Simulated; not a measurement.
# O started in the second kind of void in rutile SiO2, 13 atoms, charge 0

Which settings matter for this cell? A base run comes first, then runs with one to three settings changed.

All numbers are computed with an electronic-structure code (PAW, plane waves).

## 1. The system as built

13 atoms (4 Si, 9 O); a = 4.194 Å, b = 4.194 Å, c = 5.357 Å, α = 90.00°, β = 90.00°, γ = 90.00°. All atoms were shaken off their sites by about 0.04 Å along each axis. Defect site 1: (1.000, 0.306, 0.863).

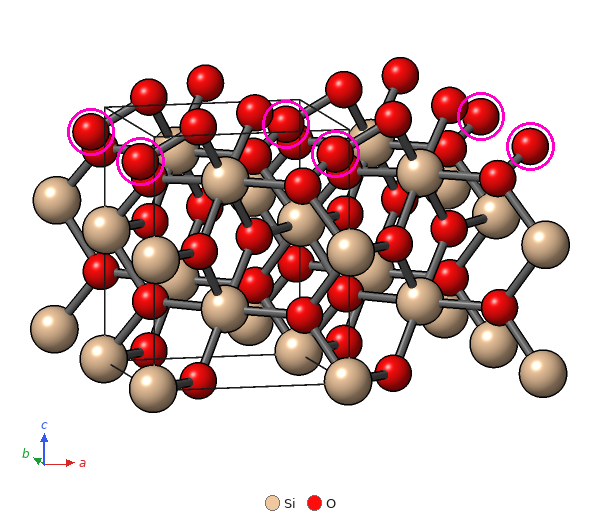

The starting cell, seen slightly off an axis (silicon light orange, oxygen red). Rings mark the defect. 2×2×1 cells are drawn. Atoms on faces are repeated.

Coordinates:

```xyz
13
Lattice="4.1943 0.0000 0.0000 0.0000 4.1943 0.0000 0.0000 0.0000 5.3571" Properties=species:S:1:pos:R:3 pbc="T T T"
Si    4.1647    4.1691    0.0485
Si    0.0282    4.1819    2.7641
Si    2.0506    2.0811    1.3396
Si    2.0672    2.1162    4.0446
O     1.2779    1.3045    5.3261
O     1.2946    1.2810    2.7020
O     2.9140    2.9565    5.3115
O     2.8970    2.9425    2.7120
O     0.8008    3.4636    1.3421
O     0.7854    3.4973    3.9228
O     3.4349    0.7926    1.3494
O     3.3979    0.8014    4.0727
O     0.0327    1.3075    4.6413
```

## 2. Single point with PBEsol

Contents of in.yaml:

```yaml
crystal:
  lattice:
    - [4.194347, 0.000000, 0.000000]
    - [0.000000, 4.194347, 0.000000]
    - [0.000000, 0.000000, 5.357095]
  atoms:
    - { symbol: Si, position: [0.992920, 0.993989, 0.009050] }
    - { symbol: Si, position: [0.006719, 0.997021, 0.515976] }
    - { symbol: Si, position: [0.488906, 0.496159, 0.250067] }
    - { symbol: Si, position: [0.492853, 0.504546, 0.755006] }
    - { symbol: O, position: [0.304662, 0.311009, 0.994205] }
    - { symbol: O, position: [0.308665, 0.305416, 0.504380] }
    - { symbol: O, position: [0.694734, 0.704886, 0.991486] }
    - { symbol: O, position: [0.690684, 0.701549, 0.506237] }
    - { symbol: O, position: [0.190923, 0.825784, 0.250523] }
    - { symbol: O, position: [0.187247, 0.833816, 0.732268] }
    - { symbol: O, position: [0.818942, 0.188977, 0.251894] }
    - { symbol: O, position: [0.810104, 0.191063, 0.760238] }
    - { symbol: O, position: [0.007808, 0.311741, 0.866392] }
kpoints:
  mp_grid: { grid: [2, 2, 2], shift: [0.5, 0.5, 0.5] }
hamiltonian:
  xc: pbesol
scf:
  occupations: { method: fermi_dirac, width: 0.01 }
output:
  forces: true
  eigenvalues: true
  stress: true
  populations: true
```

Run with:

```
$ dft run in.yaml --threads 8 --pin off --max-ram 13300MiB --runs-dir r --events-out ev --progress --plain
```

The base run's log is left out here. Its report gave:

```csv
item,value
plane waves,1805
k points,4
bands,48
electrons,70
SCF iterations,8
free energy (eV),-7527.0216
E at zero smearing (eV),-7527.0216
Fermi energy (eV),15.772
largest force (eV/Å),32.660 on atom 12
pressure (GPa),69.10
```

It took 0.8 s on 8 threads of AMD EPYC 7R13, shared host; peak memory 0.41 GiB.

Top filled level 13.584 eV, lowest empty level 17.958 eV: 4.37 eV apart at a 2×2×2 mesh.

## 3. Changed settings: dispersion D4

in.yaml: that of step 2 with these lines changed.

```diff
@@ -23,4 +23,6 @@
   xc: pbesol
+  dispersion: d4
 scf:
   occupations: { method: fermi_dirac, width: 0.01 }
+  max_iter: 90
 output:
@@ -29,2 +31,5 @@
   stress: true
-  populations: true
+  write_density: true
+  write_potential: true
+  elf: true
+  volumetric_format: npy
```

Run with:

```
$ dft run in.yaml --threads 8 --pin off --max-ram 13300MiB --runs-dir r --events-out ev --progress --plain
```

Output (excerpt; [...] marks lines left out):

```text
Pseudopotentials: kind: paw
Functional definition: PBEsol
[...]
Crystal: 13 atoms, lattice volume = 94.245 Å³
Basis set: ecut = 420 eV, 1805 PW (Γ), exchange–correlation on 60×60×72 points (8 copies of the dense FFT grid, shifted against one another)
Bands: 48, of which v1, the nominal top of the filled ones, is band 35 counted from 1 (34 counted from 0)
Symmetry: 1 space group operations
Space group: P1 (ITA 1), of the structure as read, at distance tolerance 4.6e-5 Å
k-points: 4 of 8 (time reversal used)
[...]
SCF iter   1: F=—  HF=-7529.240789 eV  |F-HF|=—  |Δ(HF+E_count)|=         —  Δρ=3.12e-2  dr2=7.23e-1  ethr=1.77e-3  ⟨swp⟩=9.0  Hψ=1013  notcnv=0  defer=9
[...]
SCF iter   8: F=-7529.013119 eV  HF=-7529.013119 eV  |F-HF|=1.20e-8  |Δ(HF+E_count)|=   9.98e-9  Δρ=9.90e-6  dr2=7.68e-8  ethr=1.43e-10  ⟨swp⟩=19.2  Hψ=1711  notcnv=0
[...]
SCF converged after 8 iterations
Free energy (F): -7529.013119 eV
[...]
E sigma→0 (E₀):  -7529.013119 eV
Fermi energy:    15.771697 eV
[...]
--- Forces (eV/Å), atoms counted from 1 ---
  atom   1  Si     0.91909672    -5.02983353     4.59182343
  atom   2  Si    -2.20344406     1.09241029    -7.31660128
  atom   3  Si     1.27566853     0.04252515    -0.13526409
  atom   4  Si    -1.11203940     1.02688770    -1.10010364
  atom   5  O     23.06564414     3.16642329    13.70644581
  atom   6  O     -0.11493634     0.68420265    -0.15865661
  atom   7  O     -1.04885249     0.49730237     0.74214280
  atom   8  O     -0.12363295    -0.69896011    -0.07362527
[...]
--- Stress (GPa, compression-positive) ---
      106.685103      11.526494      56.074996
       11.526488      35.201853       2.345475
       56.074993       2.345482      56.200943
  P = ⅓ Tr σ = 66.0293 GPa (660.293 kbar)
--- Band table (eV) ---
[...]
```

It took 1.1 s on 8 threads of AMD EPYC 7R13, shared host; peak memory 0.4 GiB.

Against the first run: forces by 0.002 eV/Å rms; pressure -3.07 GPa; frontier spacing 4.37 eV (base 4.37). Total energies of different functionals, charges or dispersion terms don't compare.

## 4. Run again with density threshold 0.001 eV, charge changed by -2

in.yaml: that of step 3 with these lines changed.

```diff
@@ -23,6 +23,7 @@
   xc: pbesol
-  dispersion: d4
+total_charge: -2
 scf:
   occupations: { method: fermi_dirac, width: 0.01 }
-  max_iter: 90
+  max_iter: 60
+  convergence: { dr2_threshold: 1e-03 }
 output:
@@ -31,5 +32 @@
   stress: true
-  write_density: true
-  write_potential: true
-  elf: true
-  volumetric_format: npy
```

Run with:

```
$ dft run in.yaml --threads 8 --pin off --max-ram 13300MiB --runs-dir r --events-out ev --progress --plain
```

Output (excerpt; [...] marks lines left out):

```text
Pseudopotentials: kind: paw
Functional definition: PBEsol
[...]
Crystal: 13 atoms, lattice volume = 94.245 Å³
Basis set: ecut = 420 eV, 1805 PW (Γ), exchange–correlation on 60×60×72 points (8 copies of the dense FFT grid, shifted against one another)
Bands: 49, of which v1, the nominal top of the filled ones, is band 36 counted from 1 (35 counted from 0)
Symmetry: 1 space group operations
Space group: P1 (ITA 1), of the structure as read, at distance tolerance 4.6e-5 Å
k-points: 4 of 8 (time reversal used)
[...]
SCF iter   1: F=—  HF=-7492.707251 eV  |F-HF|=—  |Δ(HF+E_count)|=         —  Δρ=9.09e-2  dr2=7.37e0  ethr=1.77e-3  ⟨swp⟩=7.8  Hψ=1014  notcnv=0  defer=3
[...]
SCF iter   6: F=-7490.456935 eV  HF=-7490.456963 eV  |F-HF|=2.84e-5  |Δ(HF+E_count)|=   4.97e-5  Δρ=3.61e-4  dr2=8.77e-5  ethr=1.14e-6  ⟨swp⟩=13.8  Hψ=798  notcnv=0
[...]
SCF converged after 6 iterations
Free energy (F): -7490.456935 eV
[...]
E sigma→0 (E₀):  -7490.456934 eV
Entropy (-TS):   -0.000002 eV (-0.000 meV/atom)
Fermi energy:    18.583208 eV
[...]
--- Forces (eV/Å), atoms counted from 1 ---
  atom   1  Si     1.30656899    -5.12662648     4.91530099
  atom   2  Si    -1.89887691     0.42094507    -6.52408534
  atom   3  Si     0.90940631    -0.08398165    -0.85386364
  atom   4  Si    -0.77661327     1.19770415    -0.58907941
  atom   5  O     22.26462452     1.20075925    13.51846448
  atom   6  O     -0.92179518    -0.28689978    -0.10545382
  atom   7  O     -0.32665251     1.29659662     0.70828192
  atom   8  O      1.03520138     0.70556902     0.37472845
[...]
--- Stress (GPa, compression-positive) ---
      135.059876       9.143306      55.004187
        9.143282      67.017876       0.508313
       55.004258       0.508376     107.183333
  P = ⅓ Tr σ = 103.0870 GPa (1030.870 kbar)
--- Band table (eV) ---
[...]
```

It took 0.7 s on 8 threads of AMD EPYC 7R13, shared host; peak memory 0.39 GiB.

Against the first run: forces by 0.808 eV/Å rms; pressure +33.99 GPa; frontier spacing 0.22 eV (base 4.37). Total energies of different functionals, charges or dispersion terms don't compare. These settings are too loose to trust, converged or not.

## 5. Variant: accuracy high

in.yaml: that of step 4 with these lines changed.

```diff
@@ -1 +1,2 @@
+accuracy: high
 crystal:
@@ -23,3 +24,2 @@
   xc: pbesol
-total_charge: -2
 scf:
@@ -27,3 +27,2 @@
   max_iter: 60
-  convergence: { dr2_threshold: 1e-03 }
 output:
```

Run with:

```
$ dft run in.yaml --threads 8 --pin off --max-ram 13300MiB --runs-dir r --events-out ev --progress --plain
```

Output (excerpt; [...] marks lines left out):

```text
Pseudopotentials: kind: paw
Functional definition: PBEsol
[...]
Crystal: 13 atoms, lattice volume = 94.245 Å³
Basis set: ecut = 420 eV, 1805 PW (Γ), exchange–correlation on 72×72×90 points (8 copies of the dense FFT grid, shifted against one another)
Bands: 48, of which v1, the nominal top of the filled ones, is band 35 counted from 1 (34 counted from 0)
Symmetry: 1 space group operations
Space group: P1 (ITA 1), of the structure as read, at distance tolerance 4.6e-5 Å
k-points: 4 of 8 (time reversal used)
[...]
SCF iter   1: F=—  HF=-7527.249195 eV  |F-HF|=—  |Δ(HF+E_count)|=         —  Δρ=3.12e-2  dr2=7.23e-1  ethr=1.77e-3  ⟨swp⟩=9.0  Hψ=1013  notcnv=0  defer=9
[...]
SCF iter  12: F=-7527.021573 eV  HF=-7527.021573 eV  |F-HF|=1.82e-12  |Δ(HF+E_count)|=  1.09e-11  Δρ=1.03e-7  dr2=6.66e-12  ethr=1.00e-12  ⟨swp⟩=5.0  Hψ=688  notcnv=0
[...]
SCF converged after 12 iterations
Free energy (F): -7527.021573 eV
[...]
E sigma→0 (E₀):  -7527.021573 eV
Fermi energy:    15.771666 eV
[...]
--- Forces (eV/Å), atoms counted from 1 ---
  atom   1  Si     0.92015587    -5.02868711     4.58851701
  atom   2  Si    -2.20498192     1.09465810    -7.31428548
  atom   3  Si     1.27571055     0.04103671    -0.13810788
  atom   4  Si    -1.11252968     1.02533302    -1.09812454
  atom   5  O     23.06286225     3.16437364    13.70557691
  atom   6  O     -0.11704784     0.68215454    -0.15799590
  atom   7  O     -1.04724365     0.49853896     0.74232650
  atom   8  O     -0.12183923    -0.69756335    -0.07333281
[...]
--- Stress (GPa, compression-positive) ---
      109.741320      11.533016      56.074264
       11.533013      38.258171       2.346075
       56.074266       2.346081      59.289735
  P = ⅓ Tr σ = 69.0964 GPa (690.964 kbar)
--- Band table (eV) ---
[...]
```

It took 0.9 s on 8 threads of AMD EPYC 7R13, shared host; peak memory 0.4 GiB.

Against the first run: energy 0.0 meV/atom; forces by 0.000 eV/Å rms; pressure 0.00 GPa; frontier spacing 4.37 eV (base 4.37).

## 6. Changed settings: smearing width 0.03 eV, density cutoff ratio 8, mixing beta 1.0

in.yaml: that of step 5 with these lines changed.

```diff
@@ -1,2 +1 @@
-accuracy: high
 crystal:
@@ -22,2 +21,3 @@
   mp_grid: { grid: [2, 2, 2], shift: [0.5, 0.5, 0.5] }
+basis: { ecutrho_ratio: 8 }
 hamiltonian:
@@ -25,4 +25,5 @@
 scf:
-  occupations: { method: fermi_dirac, width: 0.01 }
-  max_iter: 60
+  occupations: { method: fermi_dirac, width: 0.03 }
+  max_iter: 80
+  mixing: { beta: 1 }
 output:
```

Run with:

```
$ dft run in.yaml --threads 8 --pin off --max-ram 13300MiB --runs-dir r --events-out ev --progress --plain
```

Output (excerpt; [...] marks lines left out):

```text
Pseudopotentials: kind: paw
Functional definition: PBEsol
[...]
Crystal: 13 atoms, lattice volume = 94.245 Å³
Basis set: ecut = 420 eV, 1805 PW (Γ), exchange–correlation on 80×80×108 points (8 copies of the dense FFT grid, shifted against one another)
Bands: 48, of which v1, the nominal top of the filled ones, is band 35 counted from 1 (34 counted from 0)
Symmetry: 1 space group operations
Space group: P1 (ITA 1), of the structure as read, at distance tolerance 4.6e-5 Å
k-points: 4 of 8 (time reversal used)
[...]
SCF iter   1: F=—  HF=-7527.248714 eV  |F-HF|=—  |Δ(HF+E_count)|=         —  Δρ=3.12e-2  dr2=7.24e-1  ethr=1.77e-3  ⟨swp⟩=9.0  Hψ=1030  notcnv=0  defer=11
[...]
SCF iter   8: F=-7527.021565 eV  HF=-7527.021565 eV  |F-HF|=7.67e-9  |Δ(HF+E_count)|=   2.74e-8  Δρ=1.03e-5  dr2=8.04e-8  ethr=1.43e-10  ⟨swp⟩=10.0  Hψ=956  notcnv=0
[...]
SCF converged after 8 iterations
Free energy (F): -7527.021565 eV
[...]
E sigma→0 (E₀):  -7527.021565 eV
Fermi energy:    15.780157 eV
[...]
--- Forces (eV/Å), atoms counted from 1 ---
  atom   1  Si     0.92017465    -5.02880425     4.58857113
  atom   2  Si    -2.20493494     1.09456108    -7.31422284
  atom   3  Si     1.27570751     0.04108254    -0.13807917
  atom   4  Si    -1.11253121     1.02536136    -1.09814902
  atom   5  O     23.06292896     3.16433205    13.70564176
  atom   6  O     -0.11708069     0.68214659    -0.15800993
  atom   7  O     -1.04725790     0.49855955     0.74233877
  atom   8  O     -0.12185304    -0.69760132    -0.07333498
[...]
--- Stress (GPa, compression-positive) ---
      109.741237      11.533049      56.074315
       11.533042      38.258062       2.346086
       56.074311       2.346092      59.289563
  P = ⅓ Tr σ = 69.0963 GPa (690.963 kbar)
--- Band table (eV) ---
[...]
```

Wall time 0.7 s (8 threads of AMD EPYC 7R13, shared host); peak memory 0.42 GiB.

Against the first run: energy 0.0 meV/atom; forces by 0.000 eV/Å rms; pressure 0.00 GPa; frontier spacing 4.37 eV (base 4.37).

## 7. Outcome

| settings | status | cycles | time | energy from base (meV/atom) | forces from base (eV/Å rms) | filled to empty level on the mesh (eV) |
| --- | --- | --- | --- | --- | --- | --- |
| base | converged | 8 | 0.8 s (8 CPU threads) | 0 | 0 | 4.37 |
| dispersion D4 | converged | 8 | 1.1 s (8 CPU threads) | - | 0.002 | 4.37 |
| density threshold 0.001 eV, charge changed by -2 | converged, settings too loose | 6 | 0.7 s (8 CPU threads) | - | 0.808 | 0.22 |
| accuracy high | converged | 12 | 0.9 s (8 CPU threads) | 0.0 | 0.000 | 4.37 |
| smearing width 0.03 eV, density cutoff ratio 8, mixing beta 1.0 | converged | 8 | 0.7 s (8 CPU threads) | 0.0 | 0.000 | 4.37 |

**What this shows.** Among these variants the forces move most with density threshold 0.001 eV, charge changed by -2 (0.808 eV/Å rms).
